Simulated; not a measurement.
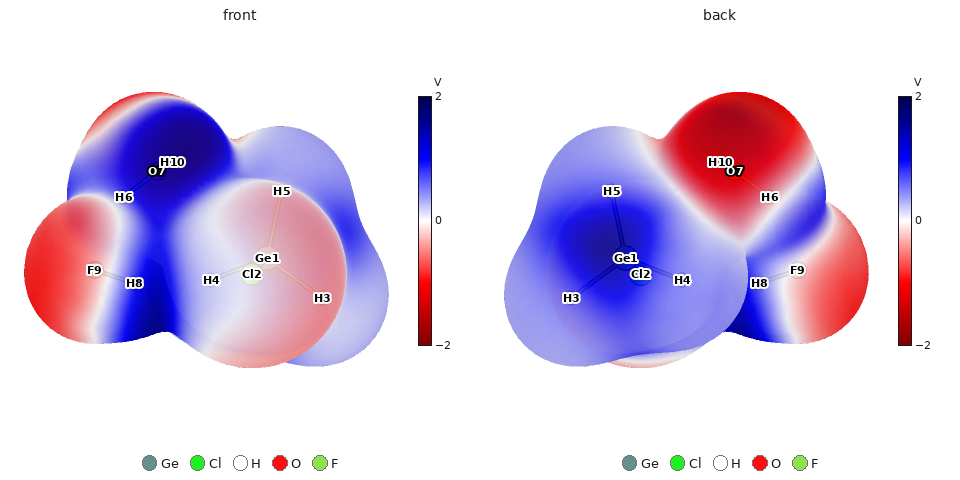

Figure 1: ClGeH3···H2O···HF. The molecular electrostatic potential painted on the density surface at 0.001 e/bohr³, seen from the front and from behind; red is negative and blue positive.

Not at a stationary point (largest force 1.1 eV/Å).

Computed with an electronic-structure code, RKS PBE0/def2-SVP.

```xyz
10

Ge   -1.1299    0.4661   -1.2175
Cl    0.1185   -1.3573   -1.3433
H    -2.2015    0.2359   -2.2956
H    -1.7474    0.5002    0.1809
H    -0.2331    1.6549   -1.5569
H     0.9752    0.4182    1.6481
O     1.1101    1.0522    0.9296
H     0.5084   -1.8746    1.2013
F     0.8053   -1.7145    2.0490
H     1.7945    0.6187    0.4045
```

Which sites attract a positive test charge, and which a negative one?

A positive charge is drawn to the negative regions and a negative charge to the positive ones. The most negative region (about −1.5 V, or −35 kcal/mol for a unit charge) lies over O7, the most positive (about +1.6 V, or +37 kcal/mol for a unit charge) over Ge1, H8 and H10. O7 is a likely acceptor of a hydrogen bond.

Timing: the PBE0/def2-SVP relaxation behind this (10 atoms in its input) took 36 s of wall time on 2 threads of Arm Neoverse V2, with a peak memory of 0.26 GiB. The host was shared, so the time is rough. The program was a development build.
